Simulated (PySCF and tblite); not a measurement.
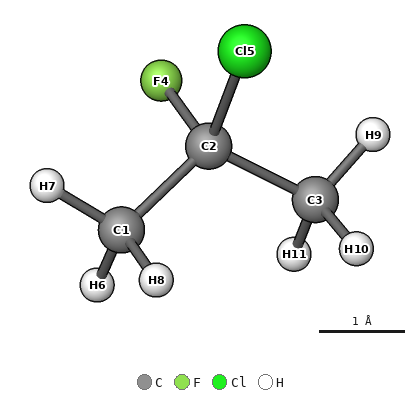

*The structure as given in the input (ball-and-stick view, seen at a tilt; atoms are numbered from 1 in the order of the input).*

Bond lengths as drawn: C–C 1.52 Å, C–Cl 1.80 Å, C–F 1.37 Å and C–H 1.09 Å.

# C3H6ClF: NMR shielding calculation

The run: NMR shielding calculation of C3H6ClF. Method and program: classical Langevin dynamics with tight binding, DFT properties averaged over frames, one trajectory a temperature from the lowest conformer (PySCF and tblite 2.14.0 and 0.8.0).

### Input
```
{"job": {"temperatures": [500], "dt": 1.5, "steps": 8000, "equilibration": 100, "friction": 0.005, "h_mass": 2.0, "jobs": [{"kind": "nmr", "xc": "WP04", "basis": "pcSseg-1", "pop": false}], "kind": "thermal"}, "charge": 0, "multiplicity": 1}
C     -1.290742    -0.177629     0.048917
C      0.046681     0.439124    -0.310499
C      1.247230    -0.340956     0.188039
F      0.129585     0.555051    -1.675437
Cl     0.118453     2.119978     0.337711
H     -1.351249    -1.177048    -0.377236
H     -2.099754     0.425548    -0.355842
H     -1.393689    -0.236315     1.127862
H      2.165606     0.150823    -0.123481
H      1.225189    -0.404726     1.271474
H      1.224388    -1.343168    -0.235363
```

The first line tells a small driver script what to run in PySCF and tblite; the rest is the geometry in Å.

Launched with:
```bash
OMP_NUM_THREADS=1 python <driver script> task.json out
```

### What the program printed
```
500 K: converged  <T> = 474 K  <V> = 13.49 +- 0.46 kcal/mol (harmonic 13.41)  hops [8, 6]
  <sigma> by class: 137.98(0.96) 44.65(2.37) 267.01(5.76) 556.51(11.28) 29.72(0.09)
```

### Results in brief

- outcome: converged
- hardware: 1 CPU thread, shared host

Hardware used: one thread of AMD EPYC 7B13. The machine was shared with other jobs.
